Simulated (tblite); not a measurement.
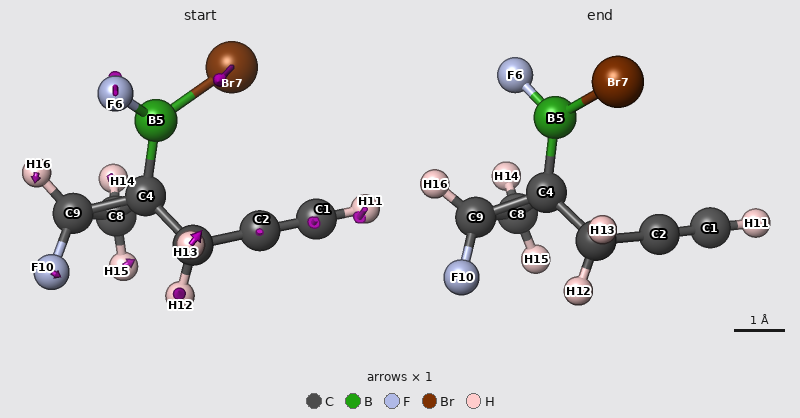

The structure of C6H6BBrF2 before (left) and after (right) a relaxation, at one scale. The purple arrows give the displacements, at their true length.

The picture is a ball-and-stick view, seen face on.

Computed with GFN2-xTB geometry optimisation, gas phase (tblite 0.8.0). 

> Summarise the run.

The atom that moves furthest after the best rigid fit is the Br atom (1.90 Å). Largest moves by element: Br 1.90 Å, F 1.69 Å, H 0.62 Å, C 0.42 Å, B 0.06 Å. Near-neighbour distances that change, for instance: B–Br 2.007 → 1.873 Å, B–F 1.444 → 1.322 Å, C–C 1.488 → 1.530 Å, C–H 1.120 → 1.083 Å. Among the angles between lasting bonds that change: B–C–C 111.6° → 116.4°, C–C–H 120.8° → 116.2°, C–C–H 113.7° → 117.7°. Among other motions, torsion angles change about B–C by about 80°. Over 157 geometry steps the energy falls by 0.881 eV.

Time and hardware: the GFN2-xTB geometry optimisation behind this (16 atoms in its input) took 4.3 s on one thread of Intel Xeon at 2.5 GHz, with a peak memory of 0.18 GiB. The host was shared with other jobs.
